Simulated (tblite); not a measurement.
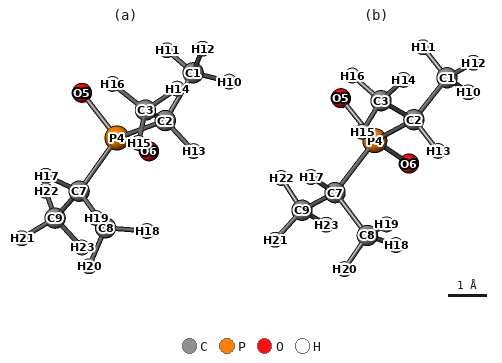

The structure of C6H14O2P (charge −1) before (left) and after (right) a relaxation, at one scale.

A ball-and-stick model, seen from a free direction.

Computed with tblite, GFN2-xTB geometry optimisation, gas phase. 

Summarise the run.

The atom that moves furthest after the best rigid fit is H19 (1.12 Å). By element the largest moves are H 1.12 Å, O 0.51 Å, C 0.48 Å, P 0.23 Å. Some distances before and after: P4–O6 1.718 → 1.491 Å, P4–C7 1.791 → 1.888 Å, C2–P4 1.804 → 1.888 Å, P4–O5 1.542 → 1.491 Å. Bond angles that change, for instance: C2–P4–C7 114.8° → 101.7°, O5–P4–O6 106.3° → 119.0°, P4–C7–C9 112.8° → 103.8°. Among other motions, groups turn about C1–C2 by about 40°, P4–C7 by about 25°, C7–C8 by about 25°. The energy falls by 2.139 eV in 112 geometry steps. Cost: 0.99 s on 1 thread of Arm Neoverse V1, on a shared host.
